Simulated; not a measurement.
**How methods differ on [BNH4]− (SMILES [BH2-]N)**

The species is [BNH4]− (6 atoms), meant as a doublet with charge -1. As SMILES, `[BH2-]N`. The shape is that of a GFN2-xTB optimisation.

Each level gives the vertical detachment energy (to the singlet neutral) (eV). The values are calculated.

```csv
level,kind,program,value (eV),less FCI/STO-3G,CPU time (all runs)
U-revPBE/STO-3G,GGA,unnamed code,-4.35,+0.63,1.9 s
U-r2SCAN/STO-3G,meta-GGA,unnamed code,-4.06,+0.92,3.9 s
U-r2SCAN0/STO-3G,hybrid meta-GGA,unnamed code,-3.90,+1.08,4.2 s
U-wB97M-V/STO-3G,range-separated hybrid,unnamed code,-4.42,+0.56,26 s
UB2PLYP/STO-3G,double hybrid,unnamed code,-4.42,+0.56,2.1 s
RPA@PBE/STO-3G,RPA,unnamed code,-5.34,-0.36,2.3 s
UMP2/STO-3G,perturbation theory,unnamed code,-4.81,+0.17,0.12 s
UBCCD(T)/STO-3G,coupled cluster or CI,unnamed code,-4.97,+0.01,0.27 s
UCCSDTQ/STO-3G,coupled cluster or CI,unnamed code,-4.98,0.00,26 s
FCI/STO-3G,exact in the basis,unnamed code,-4.98,0.00,7.6 s
```

FCI/STO-3G is exact within its basis and frozen core, so for wave-function methods in that basis the difference is their error; functionals converge differently with the basis, so for them it is only a difference. Sets without diffuse functions describe the anion poorly. The values span -5.34 to -3.90 eV. All rows use very small basis sets, so even the best lies far from the true value. Times are those of the runs behind each value, whatever else they computed, on shared processors: orders of magnitude only.

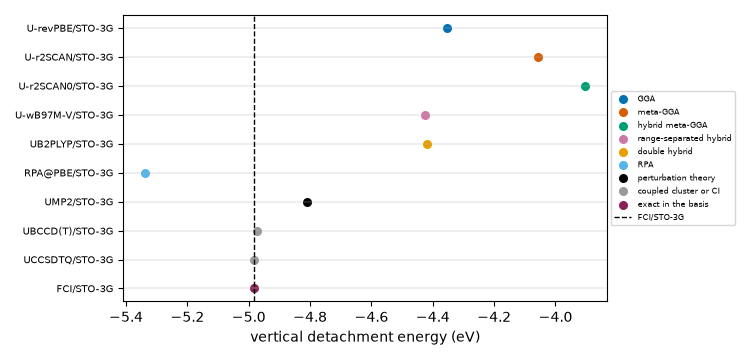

The values of the table, level by level.

Hardware used for the timed runs behind this: one thread of Arm Neoverse V2. The hosts were shared, and the program was a development build.
